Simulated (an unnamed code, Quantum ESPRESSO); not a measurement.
**IrO2 in the rutile structure: trends of the computed U**

Linear response gives U from how a shell's filling answers a small shift of its potential. The runs below do this for IrO2 in the rutile structure.

Method: functionals named at each step; plane waves, U on orthogonalised atomic orbitals unless named otherwise, collinear spin, no spin–orbit coupling, in Quantum ESPRESSO 7.5.

### Step 1. Starting point

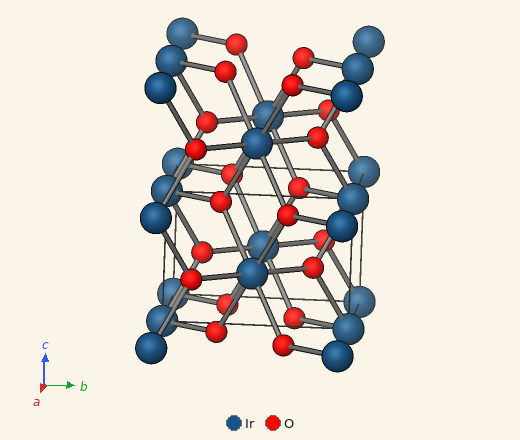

The cell as given, slightly off an axis (iridium blue, oxygen red). 2×1×2 cells are drawn. Some periodic images of atoms are drawn too.

This cell was built for the study (rutile prototype, lattice typed by the model), not taken from an experiment.

The parent cell was relaxed beforehand in the unnamed code under PBEsol, from parallel moments.

### Step 2. The magnetic state

The response depends on the magnetic state, so a state is chosen first, with a typed U.

2 starts were run under PBEsol with U = 1.8 eV on Ir d, ortho-atomic projectors, Quantum ESPRESSO with GBRV potentials; the lowest per atom is taken, and its run is shown. Energies are taken at zero occupation width. All starts end non-magnetic.

The input, pw.in:

```
&control
  calculation = 'scf'
  prefix = 'pw'
  outdir = './tmp/'
  pseudo_dir = './pseudo/'
  verbosity = 'low'
/
&system
  ibrav = 0
  nat = 6
  ntyp = 2
  ecutwfc = 45
  ecutrho = 360
  nbnd = 40
  occupations = 'smearing'
  smearing = 'fd'
  degauss = 0.00367493
  nspin = 2
  starting_magnetization(1) = 0.0667
/
&electrons
  conv_thr = 1.5e-08
  electron_maxstep = 120
  mixing_beta = 0.3
  mixing_mode = 'plain'
/
ATOMIC_SPECIES
  Ir 192.2170 Ir.upf
  O 15.9990 O.upf
CELL_PARAMETERS angstrom
  4.47336938 0.00000000 0.00000000
  0.00000000 4.47336938 0.00000000
  0.00000000 0.00000000 3.15256797
ATOMIC_POSITIONS crystal
  Ir 0.00000000 0.00000000 0.00000000
  Ir 0.50000000 0.50000000 0.50000000
  O 0.30869356 0.30869356 0.00000000
  O 0.69130644 0.69130644 0.00000000
  O 0.19130644 0.80869356 0.50000000
  O 0.80869356 0.19130644 0.50000000
K_POINTS automatic
  5 5 6 0 0 0
HUBBARD {ortho-atomic}
U Ir-5d 1.8
```

Command:

```bash
OMP_NUM_THREADS=1 mpirun -n 4 pw.x -nk 4 -in pw.in > pw.out
```

What it wrote:

```text
Program PWSCF v.7.5 starts
[...]
unit-cell volume          =     425.7264 (a.u.)^3
     number of atoms/cell      =            6
[...]
number of electrons       =        54.00
     number of Kohn-Sham states=           40
     kinetic-energy cutoff     =      45.0000  Ry
     charge density cutoff     =     360.0000  Ry
     scf convergence threshold =      1.5E-08
[...]
Exchange-correlation= SLA  PW   PSX  PSC
[...]
Hubbard projectors: ortho-atomic
     Hubbard parameters of DFT+U (Dudarev formulation) in eV:
[...]
atomic species   magnetization
[...]
16 Sym. Ops., with inversion, found ( 8 have fractional translation)
[...]
number of k points=    24  Fermi-Dirac smearing, width (Ry)=  0.0037
[...]
Number of occupied Hubbard levels =   17.0000
     Atomic wfc used for Hubbard projectors are orthogonalized
[...]
iteration #  1     ecut=    45.00 Ry     beta= 0.30
[...]
Number of occupied Hubbard levels =   12.2998
[...]
total energy              =    -491.21791588 Ry
     estimated scf accuracy    <       3.75895711 Ry
     total magnetization       =     1.50 Bohr mag/cell
     absolute magnetization    =     1.67 Bohr mag/cell
     iteration #  2     ecut=    45.00 Ry     beta= 0.30
[...]
total energy              =    -491.80764782 Ry
     estimated scf accuracy    <       0.16338707 Ry
[...]
k = 0.0000 0.0000 0.4730 (  2157 PWs)   bands (ev):
[...]
k = 0.0000 0.0000-0.7095 (  2172 PWs)   bands (ev):
[...]
k = 0.0000 0.2000-0.7095 (  2166 PWs)   bands (ev):
[...]
k = 0.0000 0.4000-0.7095 (  2160 PWs)   bands (ev):
[...]
[... cut ...]
[...]
------ SPIN DOWN ----------
[...]
k = 0.2000 0.4000-0.7095 (  2162 PWs)   bands (ev):
[...]
k = 0.4000 0.4000 0.2365 (  2183 PWs)   bands (ev):
[...]
k = 0.4000 0.4000 0.4730 (  2165 PWs)   bands (ev):
[...]
k = 0.4000 0.4000-0.7095 (  2158 PWs)   bands (ev):
[...]
12.0081  12.7828  13.3927  14.0138  16.0993  16.6615  17.6542  18.2351
    23.3437  23.6287  24.0222  24.4137  24.5412  24.6339  25.7131  25.8372
     the Fermi energy is    13.9780 ev
!    total energy              =    -491.82557177 Ry
     estimated scf accuracy    <       0.00000001 Ry
     smearing contrib. (-TS)   =      -0.00208302 Ry
     internal energy E=F+TS    =    -491.82348875 Ry
     The total energy is F=E-TS. E is the sum of the following terms:
     one-electron contribution =     -95.87672444 Ry
     hartree contribution      =      85.91077093 Ry
     xc contribution           =    -128.93811008 Ry
     ewald contribution        =    -353.11935387 Ry
     Hubbard energy            =       0.19992872 Ry
     total magnetization       =     0.12 Bohr mag/cell
     absolute magnetization    =     0.13 Bohr mag/cell
     convergence has been achieved in  16 iterations
=------------------------------------------------------------------------------=
   JOB DONE.
=------------------------------------------------------------------------------=
```

Elapsed: 31 s, on 4 MPI ranks of Arm Neoverse V2, shared host; peak memory 0.48 GiB.

| start | atoms | final state | energy (meV an atom) |
| --- | --- | --- | --- |
| parallel ++ | 6 | non-magnetic | 0.0 |
| compensated +− | 6 | non-magnetic | 0.1 |

No atom keeps a moment above 0.05 μB.

### Step 3. Reference state for the response (PBEsol, q = 0 alone, QE, GBRV)

The response needs a tightly converged ground state with the Hubbard machinery on and a vanishing or chosen U.

The potential files are GBRV's for PBEsol; pw.x takes the functional from them.

Changes to pw.in since step 2:

```diff
@@ -13,3 +13,4 @@
   ecutrho = 360
-  nbnd = 40
+  nbnd = 39
+  force_symmorphic = .true.
   occupations = 'smearing'
@@ -17,7 +18,5 @@
   degauss = 0.00367493
-  nspin = 2
-  starting_magnetization(1) = 0.0667
 /
 &electrons
-  conv_thr = 1.5e-08
+  conv_thr = 1.5e-11
   electron_maxstep = 120
@@ -41,4 +40,4 @@
 K_POINTS automatic
-  5 5 6 0 0 0
+  4 4 6 0 0 0
 HUBBARD {ortho-atomic}
-U Ir-5d 1.8
+U Ir-5d 1e-08
```

What it wrote:

```text
[banner, memory and clock lines left out]
Program PWSCF v.7.5 starts
[...]
unit-cell volume          =     425.7264 (a.u.)^3
     number of atoms/cell      =            6
[...]
number of electrons       =        54.00
     number of Kohn-Sham states=           39
     kinetic-energy cutoff     =      45.0000  Ry
     charge density cutoff     =     360.0000  Ry
     scf convergence threshold =      1.5E-11
[...]
Exchange-correlation= SLA  PW   PSX  PSC
[...]
Hubbard projectors: ortho-atomic
     Hubbard parameters of DFT+U (Dudarev formulation) in eV:
[...]
8 Sym. Ops., with inversion, found
[...]
number of k points=    28  Fermi-Dirac smearing, width (Ry)=  0.0037
[...]
Number of occupied Hubbard levels =   17.0000
     Atomic wfc used for Hubbard projectors are orthogonalized
[...]
iteration #  1     ecut=    45.00 Ry     beta= 0.30
[...]
Number of occupied Hubbard levels =   12.1552
[...]
total energy              =    -491.33052860 Ry
     estimated scf accuracy    <       3.98875341 Ry
     iteration #  2     ecut=    45.00 Ry     beta= 0.30
[...]
total energy              =    -492.02729711 Ry
     estimated scf accuracy    <       0.14643948 Ry
     iteration #  3     ecut=    45.00 Ry     beta= 0.30
[...]
total energy              =    -492.02596065 Ry
     estimated scf accuracy    <       0.03867905 Ry
[...]
k = 0.2500-0.5000 0.0000 (  2186 PWs)   bands (ev):
[...]
k = 0.2500-0.5000 0.2365 (  2174 PWs)   bands (ev):
[...]
k = 0.2500-0.5000 0.4730 (  2172 PWs)   bands (ev):
[...]
k = 0.2500-0.5000-0.7095 (  2164 PWs)   bands (ev):
[...]
k =-0.5000-0.5000 0.0000 (  2216 PWs)   bands (ev):
[...]
k =-0.5000-0.5000 0.2365 (  2196 PWs)   bands (ev):
[...]
k =-0.5000-0.5000 0.4730 (  2168 PWs)   bands (ev):
[...]
k =-0.5000-0.5000-0.7095 (  2184 PWs)   bands (ev):
[...]
k =-0.2500 0.2500 0.0000 (  2183 PWs)   bands (ev):
[...]
k =-0.2500 0.2500-0.2365 (  2176 PWs)   bands (ev):
[...]
k =-0.2500 0.2500-0.4730 (  2161 PWs)   bands (ev):
[...]
22.2926  24.4489  24.4637  24.6390  24.8133  25.0586  25.6708
          k =-0.2500 0.2500 0.7095 (  2174 PWs)   bands (ev):
[...]
8.4416   8.6676   9.1665   9.4976   9.8333  10.4613  12.1361  12.3617
    12.4237  13.2774  13.8852  14.9886  15.3840  16.5779  17.5272  18.7411
    23.5478  23.5698  24.4588  24.4677  25.1351  25.4393  25.5704
     the Fermi energy is    14.2463 ev
!    total energy              =    -492.02967062 Ry
     estimated scf accuracy    <          6.8E-12 Ry
     smearing contrib. (-TS)   =      -0.00196065 Ry
     internal energy E=F+TS    =    -492.02770996 Ry
     The total energy is F=E-TS. E is the sum of the following terms:
     one-electron contribution =     -95.81865139 Ry
     hartree contribution      =      85.84039084 Ry
     xc contribution           =    -128.93009554 Ry
     ewald contribution        =    -353.11935387 Ry
     Hubbard energy            =       0.00000000 Ry
     convergence has been achieved in  14 iterations
```

The job ended after 14 s (4 MPI ranks; peak memory 0.41 GiB; 55 s of CPU time).

This step gave:

| Property | Result |
| --- | --- |
| final state | non-magnetic |

### Step 4. PBEsol, q = 0 alone, QE, GBRV

The cheapest recipe shifts the site in the one cell. hp.x does this by perturbation theory on a saved ground state with a vanishing U.

The input, hp.in:

```
&inputhp
  prefix = 'pw'
  outdir = './tmp/'
  nq1 = 1, nq2 = 1, nq3 = 1
  conv_thr_chi = 1.0e-06
  iverbosity = 2
/
```

Command:

```bash
OMP_NUM_THREADS=1 mpirun -n 4 hp.x -nk 4 -in hp.in > hp.out
```

What it wrote:

```text
[banner, memory and clock lines left out]
Program HP v.7.5 starts
[...]
Calculation of Hubbard parameters using the HP code based on DFPT
[...]
Exchange-correlation= PBESOL
[...]
unit-cell volume          =      425.7264 (a.u.)^3
     number of atoms/cell      =             6
[...]
Input Hubbard parameters (in eV):
[...]
The grid of q-points ( 1, 1, 1)  (  1 q-points ) :
[...]
Calculation for q #   1 = (   0.0000000   0.0000000   0.0000000 )
[...]
G cutoff =  651.6434  (  49071 G-vectors)     FFT grid: ( 54, 54, 36)
     G cutoff =  325.8217  (  17361 G-vectors)  smooth grid: ( 40, 40, 25)
[...]
Atomic wfc used for the projector on the Hubbard manifold are orthogonalized
[...]
atom #  1   q point #   1   iter #   1
[...]
chi:   1  -0.5119408596
      chi:   2   0.2771033043
[...]
atom #  1   q point #   1   iter #   2
[...]
chi:   1   0.4166047383   residue:    0.9285455978
      chi:   2  -0.5196599843   residue:    0.7967632885
[...]
atom #  1   q point #   1   iter #   3
[...]
chi:   1  -0.1430514491   residue:    0.5596561873
      chi:   2   0.0308697374   residue:    0.5505297216
[...]
atom #  1   q point #   1   iter #   4
[...]
chi:   1  -0.1516687456   residue:    0.0086172966
      chi:   2   0.0273828737   residue:    0.0034868636
[...]
atom #  1   q point #   1   iter #   5
[...]
atom #  1   q point #   1   iter #   6
[...]
atom #  1   q point #   1   iter #  12
[...]
atom #  1   q point #   1   iter #  13
[...]
chi:   2   0.0271077132   residue:    0.0000011508
[...]
atom #  1   q point #   1   iter #  14
[...]
chi:   1  -0.1502563808   residue:    0.0000007011
      chi:   2   0.0271070923   residue:    0.0000006209
[...]
CONVERGENCE HAS BEEN REACHED
[...]
q #   1 =  0.000000000   0.000000000   0.000000000
     Post-processing calculation of Hubbard parameters ...
[...]
```

The job ended after 48 s (4 MPI ranks; peak memory 0.39 GiB).

Bare and screened response, and U:

| site | electrons | χ₀ (1/eV) | χ (1/eV) | U (eV) |
| --- | --- | --- | --- | --- |
| Ir (site 1 of hp.x) | 7.153 | -0.5119 | -0.1503 | 4.12 |
| Ir (site 2 of hp.x) | 7.153 | -0.5119 | -0.1503 | 4.12 |

For Ir the on-site elements alone give 1/χ₀ − 1/χ = 4.70 eV, and the program reports 4.12 eV from the full matrices.

Hubbard_parameters.dat:

```text
=-------------------------------------------------------------------------------=

                                 Hubbard U parameters:

       site n.  type  label  spin  new_type  new_label  manifold  Hubbard U (eV)
         1        1   Ir       1      1         Ir         5d       4.1164
         2        1   Ir       1      1         Ir         5d       4.1164

  =-------------------------------------------------------------------------------=

          chi0 matrix :
   -0.511941    0.277103

    0.277103   -0.511941

          chi matrix :
   -0.150256    0.027107

    0.027107   -0.150256

        chi0^{-1} matrix :
   -2.762809   -1.495453

   -1.495453   -2.762809

        chi^{-1} matrix :
   -6.879183   -1.241043

   -1.241043   -6.879183

         Hubbard matrix :
    4.116373   -0.254410

   -0.254410    4.116373
```

U on Ir is 4.12 eV. All images of the site are shifted together here, so the value is not converged.

Spin is switched off in this run, so a non-magnetic state is imposed, not found.

### Step 5. SCF at the computed U (PBEsol+U (4.12 eV, computed), QE, GBRV)

A last run at the computed value shows what it does to the state.

Changes to pw.in since step 3:

```diff
@@ -14,3 +14,2 @@
   nbnd = 39
-  force_symmorphic = .true.
   occupations = 'smearing'
@@ -20,3 +19,3 @@
 &electrons
-  conv_thr = 1.5e-11
+  conv_thr = 1.5e-08
   electron_maxstep = 120
@@ -42,2 +41,2 @@
 HUBBARD {ortho-atomic}
-U Ir-5d 1e-08
+U Ir-5d 4.12
```

Command:

```bash
OMP_NUM_THREADS=1 mpirun -n 4 pw.x -nk 4 -in pw.in > pw.out
```

What it wrote:

```text
[banner, memory and clock lines left out]
Program PWSCF v.7.5 starts
[...]
unit-cell volume          =     425.7264 (a.u.)^3
     number of atoms/cell      =            6
[...]
number of electrons       =        54.00
     number of Kohn-Sham states=           39
     kinetic-energy cutoff     =      45.0000  Ry
     charge density cutoff     =     360.0000  Ry
     scf convergence threshold =      1.5E-08
[...]
estimated scf accuracy    <          1.6E-09 Ry
     smearing contrib. (-TS)   =      -0.00184803 Ry
     internal energy E=F+TS    =    -491.57278574 Ry
     The total energy is F=E-TS. E is the sum of the following terms:
     one-electron contribution =     -95.93688212 Ry
     hartree contribution      =      85.99417533 Ry
     xc contribution           =    -128.94733465 Ry
     ewald contribution        =    -353.11935387 Ry
     Hubbard energy            =       0.43660957 Ry
     convergence has been achieved in  11 iterations
[key lines of the parts left out:]
!    total energy              =    -491.57463376 Ry
the Fermi energy is    13.5367 ev
```

Wall time 11 s (4 MPI ranks); peak memory 0.41 GiB.

Numbers from this step:

```yaml
final_state: non-magnetic
```

### Step 6. Reference state for the response (PBEsol, q-mesh 2×2×2, QE, GBRV)

The response needs a tightly converged ground state with the Hubbard machinery on and a vanishing or chosen U.

Changes to pw.in since step 5:

```diff
@@ -14,2 +14,3 @@
   nbnd = 39
+  force_symmorphic = .true.
   occupations = 'smearing'
@@ -19,3 +20,3 @@
 &electrons
-  conv_thr = 1.5e-08
+  conv_thr = 1.5e-11
   electron_maxstep = 120
@@ -41,2 +42,2 @@
 HUBBARD {ortho-atomic}
-U Ir-5d 4.12
+U Ir-5d 1e-08
```

What it wrote:

```text
[banner, memory and clock lines left out]
Program PWSCF v.7.5 starts
[...]
unit-cell volume          =     425.7264 (a.u.)^3
     number of atoms/cell      =            6
[...]
number of electrons       =        54.00
     number of Kohn-Sham states=           39
     kinetic-energy cutoff     =      45.0000  Ry
     charge density cutoff     =     360.0000  Ry
     scf convergence threshold =      1.5E-11
[...]
estimated scf accuracy    <          6.8E-12 Ry
     smearing contrib. (-TS)   =      -0.00196065 Ry
     internal energy E=F+TS    =    -492.02770996 Ry
     The total energy is F=E-TS. E is the sum of the following terms:
     one-electron contribution =     -95.81865139 Ry
     hartree contribution      =      85.84039084 Ry
     xc contribution           =    -128.93009554 Ry
     ewald contribution        =    -353.11935387 Ry
     Hubbard energy            =       0.00000000 Ry
     convergence has been achieved in  14 iterations
[key lines of the parts left out:]
!    total energy              =    -492.02967062 Ry
the Fermi energy is    14.2463 ev
```

Run time: 14 s. Hardware: 4 MPI ranks; peak memory 0.41 GiB.

Numbers from this step:

```yaml
final_state: non-magnetic
```

(Continued in part 2 of 4.)

[Logs and program files are shortened in this print: banners, set-up blocks, solver, clock and traceback lines can be left out without a mark of their own.]

[Logs are printed without paths, hosts, clocks, repeated set-up lines and the standing remarks that a program may print on its own settings, such as how far it seeks lower states.]

[Hosts, paths, dates, database ids (printed as entryN), source tags and the programs' standing remarks are cut or masked in the printed files.]

[Where a cell is said to come from a database of computed structures, the database is the Materials Project.]
